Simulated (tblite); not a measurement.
**Geometry relaxation, with input and output: C4H9ClSi (part 1 of 2)**

The run: geometry relaxation of C4H9ClSi, SMILES C=C(Cl)[SiH](C)C. Method and program: GFN2-xTB geometry optimisation, gas phase (tblite 0.8.0).

It belongs to a series of runs on one base structure; here: C replaced by Si.

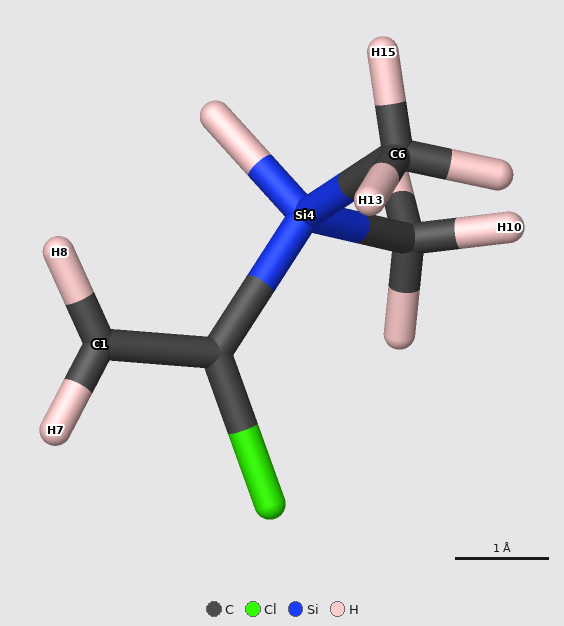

Fig. 1: The structure as given in the input (stick view, seen at a tilt; atoms are numbered from 1 in the order of the input). Bond lengths as drawn: C–C 1.36 Å, C–Cl 1.74 Å, C–H 1.07 to 1.12 Å, C–Si 1.83 to 1.85 Å and H–Si 1.49 Å.

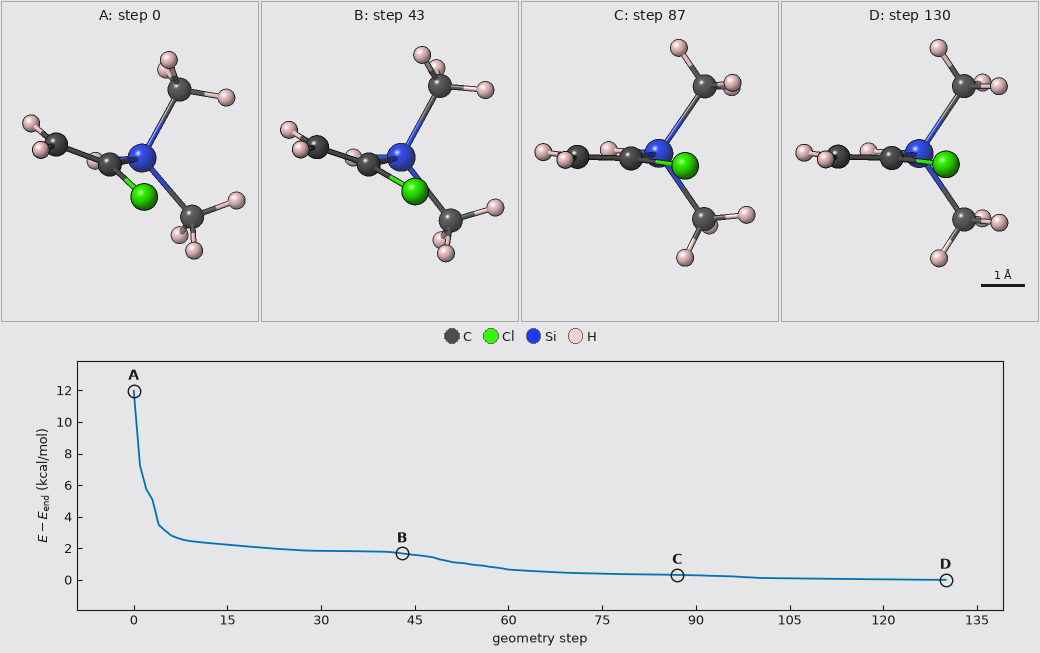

Fig. 2: Frames of the relaxation (ball-and-stick view, seen at a tilt) above the curves, on which the letters mark them (steps are counted from 0).

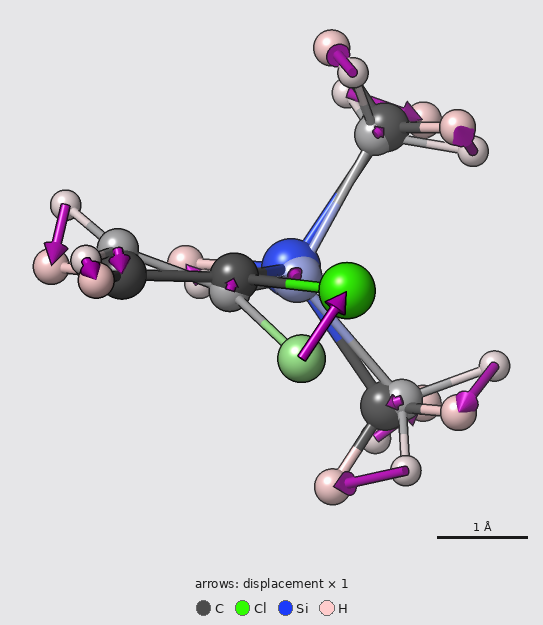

Fig. 3: Start (faint) and end (solid) with the displacements as pink arrows, at true length (ball-and-stick view, seen at a tilt). The two geometries are laid on each other by the best rigid fit. Over 130 geometry steps the energy falls by 12.0 kcal/mol. The largest force component goes from 3.1 to 0.008 eV/Å. The atom that moves furthest after the best rigid fit is H11 (1.14 Å). Largest moves by element: H 1.14 Å, Cl 0.93 Å, C 0.33 Å, Si 0.18 Å. Distances before and after: C2–Si4 1.828 → 1.903 Å, Si4–C6 1.840 → 1.899 Å, Si4–C5 1.853 → 1.899 Å, C1–C2 1.363 → 1.321 Å. Among the angles that change: Cl3–C2–Si4 123.1° → 113.7°, C2–C1–H7 116.2° → 123.4°, H7–C1–H8 123.5° → 117.0°. (Atoms are counted from 1 in the order of the input.)

The input and output of the run follow.

### The input
```
{"job": {"kind": "relax", "xc": "GFN2-xTB", "basis": "xTB"}, "charge": 0, "multiplicity": 1}
C      2.544700    -0.035900    -0.269300
C      1.326400    -0.349200    -0.793900
Cl     1.356300    -1.039000    -2.391200
Si    -0.216500    -0.077600     0.149000
C     -1.555100    -1.297000    -0.243100
C     -0.895800     1.617000    -0.076800
H      3.394400    -0.223200    -0.899000
H      2.620100     0.404500     0.740700
H      0.090100    -0.246200     1.593700
H     -2.445100    -0.796700    -0.694100
H     -1.225400    -2.095200    -0.958600
H     -1.923400    -1.737900     0.715700
H     -0.139300     2.258900    -0.591600
H     -1.801400     1.558200    -0.717600
H     -1.134300     2.067400     0.908500
```

The first line tells a small driver script what to run in tblite; the rest is the geometry in Å.

Run as:
```bash
OMP_NUM_THREADS=1 python <driver script> task.json out
```

### Log
```
step      E/eV     max force
  0    -527.02456    3.147
  1    -527.22979    2.154
  2    -527.29450    0.597
  3    -527.32409    0.620
  4    -527.39291    0.418
  5    -527.40836    0.311
  6    -527.42216    0.245
  7    -527.42903    0.210
  8    -527.43430    0.187
  9    -527.43719    0.142
 10    -527.43936    0.120
 11    -527.44114    0.129
 12    -527.44284    0.108
 13    -527.44435    0.098
 14    -527.44573    0.125
 15    -527.44720    0.158
 16    -527.44893    0.153
 17    -527.45064    0.116
 18    -527.45210    0.109
 19    -527.45334    0.089
 20    -527.45459    0.111
 21    -527.45601    0.107
 22    -527.45749    0.092
 23    -527.45879    0.085
 24    -527.45993    0.104
 25    -527.46106    0.115
 26    -527.46219    0.102
 27    -527.46311    0.070
 28    -527.46369    0.054
 29    -527.46404    0.061
 30    -527.46429    0.056
 31    -527.46451    0.040
 32    -527.46468    0.029
 33    -527.46480    0.034
 34    -527.46493    0.036
 35    -527.46512    0.044
 36    -527.46537    0.049
 37    -527.46564    0.041
 38    -527.46589    0.043
 39    -527.46616    0.043
 40    -527.46659    0.079
 41    -527.46750    0.134
 42    -527.46924    0.192
 43    -527.47136    0.194
 44    -527.47375    0.175
 45    -527.47566    0.182
 46    -527.47722    0.212
 47    -527.47967    0.236
 48    -527.48225    0.396
 49    -527.48787    0.132
 50    -527.49104    0.097
 51    -527.49537    0.231
 52    -527.49707    0.076
 53    -527.49843    0.065
 54    -527.50153    0.230
 55    -527.50372    0.118
 56    -527.50504    0.128
 57    -527.50811    0.204
 58    -527.51004    0.146
 59    -527.51248    0.104
 60    -527.51563    0.157
 61    -527.51680    0.078
 62    -527.51771    0.079
 63    -527.51894    0.108
 64    -527.51991    0.070
 65    -527.52109    0.067
 66    -527.52213    0.071
 67    -527.52252    0.159
 68    -527.52334    0.074
 69    -527.52408    0.051
 70    -527.52496    0.056
 71    -527.52537    0.043
 72    -527.52562    0.037
 73    -527.52599    0.045
 74    -527.52654    0.049
 75    -527.52709    0.055
 76    -527.52750    0.044
 77    -527.52781    0.050
 78    -527.52811    0.048
 79    -527.52843    0.041
 80    -527.52869    0.030
 81    -527.52884    0.036
 82    -527.52900    0.034
 83    -527.52915    0.033
 84    -527.52945    0.038
 85    -527.52967    0.050
 86    -527.53001    0.050
 87    -527.53032    0.034
 88    -527.53059    0.036
 89    -527.53087    0.059
 90    -527.53123    0.074
 91    -527.53178    0.082
 92    -527.53261    0.050
 93    -527.53313    0.052
 94    -527.53340    0.053
 95    -527.53384    0.053
 96    -527.53452    0.069
 97    -527.53563    0.081
 98    -527.53669    0.111
 99    -527.53728    0.159
100    -527.53856    0.077
101    -527.53895    0.028
102    -527.53917    0.035
103    -527.53934    0.034
104    -527.53945    0.038
105    -527.53968    0.030
106    -527.53997    0.042
107    -527.54020    0.031
108    -527.54032    0.033
109    -527.54042    0.027
110    -527.54053    0.028
111    -527.54070    0.036
112    -527.54092    0.040
113    -527.54114    0.043
114    -527.54137    0.041
115    -527.54163    0.042
116    -527.54193    0.035
117    -527.54215    0.027
118    -527.54224    0.025
119    -527.54232    0.027
120    -527.54244    0.032
121    -527.54259    0.032
122    -527.54279    0.033
123    -527.54302    0.031
124    -527.54326    0.033
125    -527.54342    0.042
126    -527.54358    0.042
127    -527.54373    0.042
128    -527.54383    0.016
129    -527.54385    0.014
130    -527.54386    0.009
```

### Trajectory as extended XYZ (Å, eV, eV/Å), 31 of the 131 frames kept, from step=0 to step=130
```
15
Properties=species:S:1:pos:R:3:forces:R:3 step=0 energy=-527.02456
C     2.5447   -0.0359   -0.2693   -1.8010  -0.2010  -0.3550
C     1.3264   -0.3492   -0.7939    3.1310   0.2400   0.2030
Cl    1.3563   -1.0390   -2.3912   -0.2960   0.0470   0.0990
Si   -0.2165   -0.0776    0.1490   -0.3820  -0.6250   1.5070
C    -1.5551   -1.2970   -0.2431   -1.4170  -1.1380  -0.4290
C    -0.8958    1.6170   -0.0768   -0.2490   1.7200  -0.5270
H     3.3944   -0.2232   -0.8990    0.4120   0.1770   0.3890
H     2.6201    0.4045    0.7407    0.0780  -0.4270  -0.9840
H     0.0901   -0.2462    1.5937    0.2040  -0.0020  -0.1540
H    -2.4451   -0.7967   -0.6941    0.6980  -0.4510   0.2350
H    -1.2254   -2.0952   -0.9586   -0.4420   0.5970   0.8740
H    -1.9234   -1.7379    0.7157    0.3230   0.0110  -1.0050
H    -0.1393    2.2589   -0.5916   -0.8100  -0.2590   0.4700
H    -1.8014    1.5582   -0.7176    0.5690   0.4270   0.5620
H    -1.1343    2.0674    0.9085   -0.0170  -0.1150  -0.8850
15
Properties=species:S:1:pos:R:3:forces:R:3 step=4 energy=-527.39291
C     2.5573   -0.0387   -0.2973   -0.2200  -0.0660  -0.0180
C     1.3690   -0.3569   -0.7802    0.1050  -0.0980  -0.0990
Cl    1.3234   -1.0353   -2.3852   -0.2290   0.0140   0.0770
Si   -0.2395   -0.1053    0.1968    0.3280   0.0980   0.1390
C    -1.5952   -1.3223   -0.2489   -0.0270  -0.0650  -0.0020
C    -0.8906    1.6411   -0.0895   -0.0110   0.2410  -0.0760
H     3.4563   -0.1968   -0.8497    0.3800   0.0260  -0.1280
H     2.6297    0.3791    0.6825    0.0940   0.1070   0.2410
H     0.1230   -0.2529    1.6178    0.0900  -0.0330  -0.0080
H    -2.4366   -0.8206   -0.7029   -0.1710   0.0010  -0.0980
H    -1.2583   -2.0962   -0.9165    0.0540  -0.2320  -0.1820
H    -1.9297   -1.7844    0.6637   -0.2660  -0.2800   0.1610
H    -0.1731    2.2878   -0.5809    0.0360   0.0330  -0.0060
H    -1.7877    1.6159   -0.6928   -0.1120   0.0910  -0.1340
H    -1.1525    2.0936    0.8556   -0.0510   0.1630   0.1310
15
Properties=species:S:1:pos:R:3:forces:R:3 step=9 energy=-527.43719
C     2.5784   -0.0447   -0.3021   -0.0050  -0.0180  -0.0200
C     1.3865   -0.3690   -0.7780   -0.0490   0.0660   0.1160
Cl    1.2698   -1.0368   -2.3791   -0.0640   0.0090   0.0590
Si   -0.2309   -0.0985    0.2106   -0.1160  -0.0260  -0.0560
C    -1.6036   -1.3436   -0.2433    0.0550   0.0070   0.0160
C    -0.8967    1.6674   -0.0918    0.0220  -0.0590   0.0220
H     3.5037   -0.1791   -0.8402   -0.0550   0.0050  -0.0230
H     2.6463    0.3794    0.6848    0.0440  -0.0190  -0.0010
H     0.1528   -0.2605    1.6288    0.0180   0.0150  -0.0830
H    -2.4464   -0.8392   -0.7128    0.0660  -0.0740   0.0310
H    -1.2634   -2.1196   -0.9235    0.0290   0.0490   0.0260
H    -1.9728   -1.8352    0.6536   -0.0120   0.0060  -0.0730
H    -0.1706    2.3089   -0.5822    0.0000  -0.0180   0.0310
H    -1.7936    1.6486   -0.7065    0.0620   0.0240  -0.0030
H    -1.1641    2.1299    0.8541    0.0070   0.0340  -0.0420
15
Properties=species:S:1:pos:R:3:forces:R:3 step=13 energy=-527.44435
C     2.5794   -0.0464   -0.2989   -0.0370   0.0310   0.0090
C     1.3804   -0.3606   -0.7620   -0.0190  -0.0080  -0.0320
Cl    1.2426   -1.0339   -2.3616   -0.0230   0.0260   0.0450
Si   -0.2438   -0.0974    0.2074    0.0420   0.0210   0.0690
C    -1.5976   -1.3514   -0.2410   -0.0490  -0.0170  -0.0370
C    -0.8960    1.6688   -0.0893    0.0050   0.0360  -0.0240
H     3.4978   -0.1767   -0.8489   -0.0530  -0.0230  -0.0270
H     2.6609    0.3761    0.6880    0.0330  -0.0190  -0.0070
H     0.1613   -0.2585    1.6126    0.0020   0.0060   0.0630
H    -2.4389   -0.8552   -0.7119   -0.0530   0.0330  -0.0760
H    -1.2520   -2.1179   -0.9249    0.0710  -0.0400  -0.0040
H    -1.9850   -1.8460    0.6433    0.0540  -0.0430   0.0390
H    -0.1653    2.3061   -0.5762    0.0570  -0.0110   0.0030
H    -1.7841    1.6577   -0.7138   -0.0130   0.0200  -0.0140
H    -1.1642    2.1433    0.8496   -0.0150  -0.0110  -0.0060
15
Properties=species:S:1:pos:R:3:forces:R:3 step=17 energy=-527.45064
C     2.5710   -0.0415   -0.2977    0.0280  -0.0220  -0.0170
C     1.3660   -0.3512   -0.7469   -0.0020   0.0040   0.0480
Cl    1.2087   -1.0250   -2.3365   -0.0120  -0.0150  -0.1100
Si   -0.2548   -0.0937    0.2209   -0.0720  -0.0060   0.0220
C    -1.6001   -1.3602   -0.2475    0.0620   0.0260   0.0160
C    -0.8927    1.6758   -0.0924   -0.0060  -0.0010   0.0110
H     3.4759   -0.1813   -0.8663   -0.0110  -0.0140  -0.0370
H     2.6840    0.3682    0.6904   -0.0270   0.0160   0.0100
H     0.1697   -0.2542    1.6181   -0.0380   0.0060   0.1090
H    -2.4417   -0.8676   -0.7310    0.0560  -0.0900   0.0110
H    -1.2226   -2.1230   -0.9237   -0.0240   0.0500   0.0240
H    -1.9794   -1.8663    0.6374    0.0150   0.0310  -0.0650
H    -0.1440    2.3005   -0.5689    0.0160  -0.0050  -0.0020
H    -1.7756    1.6735   -0.7250    0.0210   0.0120  -0.0320
H    -1.1689    2.1541    0.8417   -0.0070   0.0080   0.0120
15
Properties=species:S:1:pos:R:3:forces:R:3 step=22 energy=-527.45749
C     2.5619   -0.0450   -0.3007   -0.0040  -0.0180  -0.0130
C     1.3469   -0.3471   -0.7286    0.0170  -0.0320  -0.0490
Cl    1.1716   -1.0113   -2.3311   -0.0120   0.0470   0.0550
Si   -0.2695   -0.0862    0.2510    0.0640   0.0020  -0.0250
C    -1.5846   -1.3633   -0.2498   -0.0290  -0.0540   0.0020
C    -0.8896    1.6833   -0.0917    0.0070   0.0130   0.0150
H     3.4491   -0.1910   -0.8972   -0.0110   0.0120   0.0300
H     2.6985    0.3627    0.6878   -0.0250  -0.0260  -0.0730
H     0.1549   -0.2453    1.6545   -0.0800   0.0200  -0.0030
H    -2.4310   -0.9043   -0.7512    0.0020   0.0640  -0.0030
H    -1.1893   -2.1172   -0.9212    0.0860  -0.0230  -0.0220
H    -1.9711   -1.8812    0.6206   -0.0250  -0.0280   0.0640
H    -0.1190    2.2900   -0.5578    0.0030   0.0110   0.0270
H    -1.7562    1.6942   -0.7471    0.0250  -0.0250   0.0030
H    -1.1770    2.1696    0.8349   -0.0170   0.0370  -0.0070
15
Properties=species:S:1:pos:R:3:forces:R:3 step=26 energy=-527.46219
C     2.5546   -0.0542   -0.3091    0.0070   0.0150  -0.0120
C     1.3346   -0.3507   -0.7222   -0.0110   0.0210   0.0230
Cl    1.1399   -0.9921   -2.3231   -0.0390  -0.0320  -0.0890
Si   -0.2727   -0.0825    0.2676   -0.0850  -0.0170  -0.0080
C    -1.5738   -1.3752   -0.2486    0.0140   0.0140   0.0060
C    -0.8843    1.6897   -0.0863    0.0190   0.0040  -0.0070
H     3.4332   -0.1955   -0.9155    0.0450  -0.0090  -0.0180
H     2.7015    0.3547    0.6733    0.0020   0.0010   0.0610
H     0.1211   -0.2329    1.6803   -0.0320   0.0130  -0.0220
H    -2.4167   -0.9207   -0.7633    0.0430   0.0230   0.0170
H    -1.1483   -2.1154   -0.9208   -0.0120  -0.0060   0.0620
H    -1.9712   -1.8974    0.6174    0.0300  -0.0120  -0.0360
H    -0.1007    2.2866   -0.5421    0.0280   0.0350   0.0180
H    -1.7339    1.7028   -0.7630    0.0030  -0.0370   0.0100
H    -1.1876    2.1910    0.8277   -0.0130  -0.0120  -0.0060
15
Properties=species:S:1:pos:R:3:forces:R:3 step=30 energy=-527.46429
C     2.5518   -0.0561   -0.3140   -0.0040   0.0040   0.0040
C     1.3283   -0.3506   -0.7205    0.0050   0.0120  -0.0280
Cl    1.1211   -0.9861   -2.3292   -0.0120   0.0110   0.0260
Si   -0.2798   -0.0810    0.2734    0.0500   0.0220  -0.0140
C    -1.5676   -1.3789   -0.2467    0.0070   0.0040   0.0050
C    -0.8792    1.6936   -0.0848   -0.0010   0.0060  -0.0070
H     3.4305   -0.1984   -0.9238   -0.0240   0.0050   0.0200
H     2.7019    0.3492    0.6720    0.0000  -0.0270  -0.0120
H     0.0986   -0.2251    1.6889    0.0000   0.0020   0.0030
H    -2.4048   -0.9229   -0.7669   -0.0020  -0.0060  -0.0070
H    -1.1310   -2.1170   -0.9122   -0.0140  -0.0190   0.0060
H    -1.9672   -1.9068    0.6132   -0.0030  -0.0030   0.0060
H    -0.0894    2.2903   -0.5314   -0.0020   0.0110   0.0110
H    -1.7228    1.7003   -0.7689    0.0090   0.0000  -0.0160
H    -1.1947    2.1977    0.8234   -0.0080  -0.0220   0.0030
15
Properties=species:S:1:pos:R:3:forces:R:3 step=35 energy=-527.46512
C     2.5496   -0.0568   -0.3161   -0.0020  -0.0090  -0.0020
C     1.3258   -0.3453   -0.7236   -0.0100  -0.0070   0.0110
Cl    1.1071   -0.9803   -2.3279    0.0060   0.0090  -0.0270
Si   -0.2766   -0.0777    0.2733   -0.0310  -0.0040   0.0310
C    -1.5626   -1.3806   -0.2448    0.0010  -0.0010   0.0000
C    -0.8767    1.6963   -0.0862    0.0000  -0.0090  -0.0010
H     3.4261   -0.1990   -0.9253    0.0360  -0.0060  -0.0250
H     2.7025    0.3390    0.6718   -0.0030   0.0040   0.0260
H     0.0909   -0.2205    1.6930    0.0120   0.0040  -0.0220
H    -2.3982   -0.9270   -0.7700    0.0000  -0.0050   0.0000
H    -1.1265   -2.1228   -0.9061    0.0040  -0.0060  -0.0020
H    -1.9657   -1.9093    0.6133    0.0010   0.0250   0.0170
H    -0.0844    2.2974   -0.5230   -0.0110   0.0070   0.0130
H    -1.7140    1.7008   -0.7782    0.0120   0.0120  -0.0110
H    -1.2018    2.1938    0.8223   -0.0150  -0.0120  -0.0080
15
Properties=species:S:1:pos:R:3:forces:R:3 step=39 energy=-527.46616
C     2.5496   -0.0613   -0.3191    0.0050  -0.0070   0.0090
C     1.3233   -0.3403   -0.7268    0.0150  -0.0380  -0.0010
Cl    1.0953   -0.9678   -2.3340    0.0170   0.0290  -0.0090
Si   -0.2774   -0.0766    0.2747    0.0250   0.0140  -0.0320
C    -1.5578   -1.3844   -0.2423   -0.0090   0.0150   0.0060
C    -0.8753    1.6969   -0.0888   -0.0170   0.0070   0.0030
H     3.4288   -0.2003   -0.9288   -0.0280  -0.0020   0.0120
H     2.6992    0.3231    0.6751    0.0160   0.0000  -0.0180
H     0.0894   -0.2138    1.6942    0.0160   0.0000  -0.0100
H    -2.3905   -0.9327   -0.7730   -0.0160  -0.0020  -0.0050
H    -1.1233   -2.1328   -0.8984    0.0060   0.0040   0.0350
H    -1.9641   -1.8992    0.6228   -0.0050  -0.0080  -0.0050
H    -0.0838    2.3118   -0.5075    0.0190  -0.0230   0.0300
H    -1.6994    1.7049   -0.7959   -0.0110  -0.0040  -0.0040
H    -1.2184    2.1806    0.8202   -0.0330   0.0150  -0.0090
15
Properties=species:S:1:pos:R:3:forces:R:3 step=43 energy=-527.47136
C     2.5500   -0.0950   -0.3285    0.0290  -0.0260  -0.0200
C     1.3190   -0.3504   -0.7390    0.0310   0.1260  -0.0540
Cl    1.0522   -0.8744   -2.3781    0.0620  -0.0010   0.0440
Si   -0.2717   -0.0607    0.2669   -0.0140  -0.1030  -0.1640
C    -1.5420   -1.3900   -0.2229   -0.0300  -0.0190   0.0260
C    -0.8828    1.7040   -0.0989   -0.0430   0.0850   0.0270
H     3.4299   -0.2112   -0.9462   -0.1040  -0.0080   0.0620
H     2.6999    0.2454    0.6835    0.0380  -0.0380  -0.0710
H     0.0999   -0.1782    1.6796    0.0550  -0.0070   0.1160
H    -2.3659   -0.9672   -0.7930    0.0360  -0.0280   0.0250
H    -1.0970   -2.1795   -0.8264   -0.0230   0.0930   0.0820
H    -1.9615   -1.8515    0.6673   -0.0310  -0.0170  -0.0670
H    -0.0680    2.3615   -0.3948   -0.0410  -0.0630   0.0330
H    -1.6287    1.7277   -0.8903    0.0580  -0.0240   0.0300
H    -1.3377    2.1276    0.7932   -0.0220   0.0290  -0.0680
15
Properties=species:S:1:pos:R:3:forces:R:3 step=48 energy=-527.48225
C     2.5457   -0.1500   -0.3463   -0.0270   0.0730  -0.0410
C     1.3030   -0.3146   -0.7649   -0.0110   0.0390  -0.0160
Cl    0.9942   -0.7314   -2.4272    0.0870   0.0190   0.0190
Si   -0.2769   -0.0452    0.2568    0.0630   0.0980   0.1670
C    -1.5245   -1.4033   -0.1868   -0.0080  -0.0640   0.0300
C    -0.8993    1.7184   -0.1047   -0.0620   0.2210   0.0130
H     3.4097   -0.2404   -0.9819    0.0370  -0.0830  -0.0450
H     2.7272    0.1153    0.6807   -0.0150  -0.0190  -0.0050
H     0.1265   -0.1238    1.6770   -0.0080  -0.0250  -0.0860
H    -2.3206   -1.0396   -0.8286   -0.0070   0.0190   0.0020
H    -1.0394   -2.2277   -0.7015   -0.0100   0.0050   0.0060
H    -1.9789   -1.8043    0.7136   -0.0670  -0.0100  -0.0230
H    -0.0530    2.4099   -0.2089   -0.3370  -0.2030   0.0430
H    -1.4904    1.7692   -1.0258    0.1810   0.0000   0.2660
H    -1.5277    2.0755    0.7208    0.1850  -0.0700  -0.3300
```

Timing: the GFN2-xTB geometry optimisation behind this (15 atoms in its input) took 1.5 s of wall time on one thread of Arm Neoverse N1, with a peak memory of 0.18 GiB. The host was shared with other jobs, which can slow a run.
